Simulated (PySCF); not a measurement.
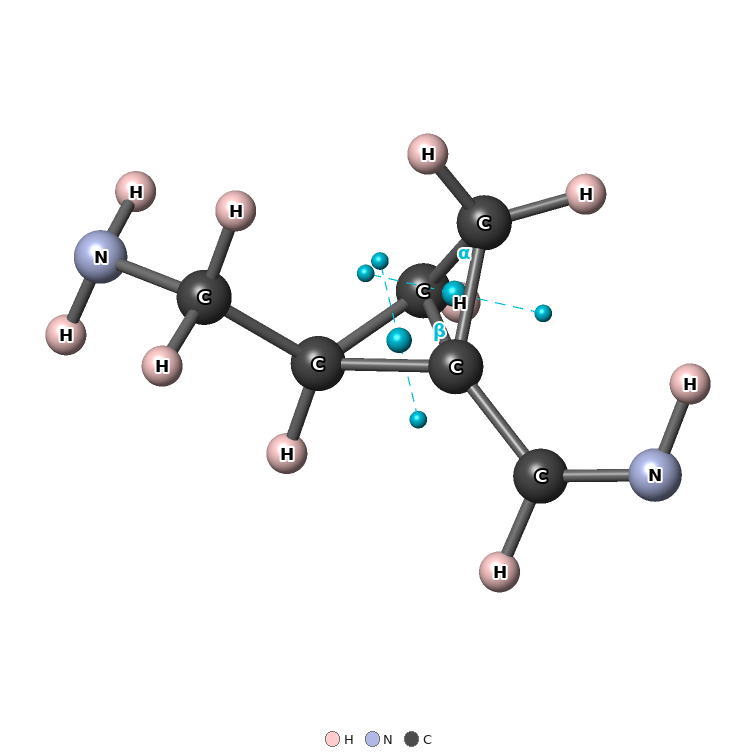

The small points mark where nucleus-independent chemical shifts (NICS) were computed: at the centre of each lettered ring and 1 Å above and below it. The computed structure is the end point of a GFN2-xTB optimisation. No frequency run is at hand to confirm it as a minimum. Method: GIAO PBE0/pcSseg-1 NMR shielding, non-relativistic, gas phase (PySCF 2.14.0).

Give NICS(0), NICS(1) and the out-of-plane component NICS(1)zz for each ring (means of the two sides).

| ring | members | NICS(0) | NICS(1) | NICS(1)zz |
| --- | --- | --- | --- | --- |
| α | C3 | −45.7 | −9.6 | −21.8 |
| β | C3 | −44.5 | −9.6 | −18.4 |

Values in ppm.

Cost: the PBE0/pcSseg-1 NMR shielding run behind this (18 atoms in its input) took 25 s of wall time on one thread of Arm Neoverse V1, with a peak memory of 0.83 GiB. The host was shared, so the time is rough.
